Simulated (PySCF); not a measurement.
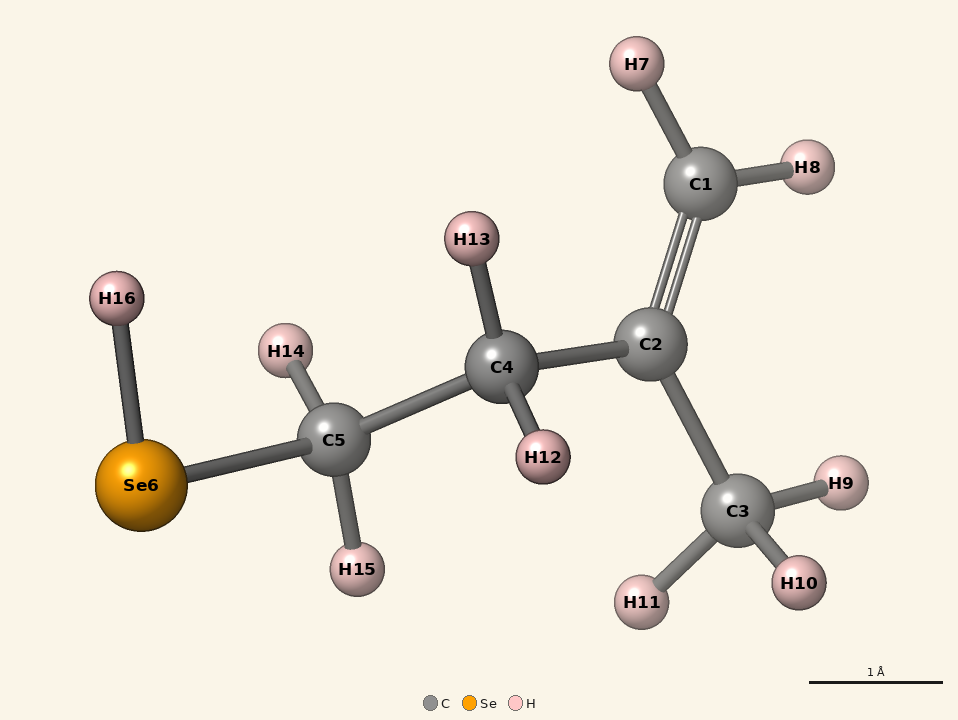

Orthographic view. Distant atoms are faded towards the background colour. The computed structure is the end point of a PBE0-D3(BJ)/def2-SVP optimisation. No frequency run is at hand to confirm it as a minimum.

Write the connection table.

C1: C2, H7, H8
C2: C1, C3, C4
C3: C2, H9, H10, H11
C4: C2, C5, H12, H13
C5: C4, Se6, H14, H15
Se6: C5, H16
(terminal hydrogens appear only as neighbours)

Cost: the PBE0-D3(BJ)/def2-SVP geometry optimisation behind this (16 atoms in its input) took 98 s (wall time) on one thread (processor not recorded).
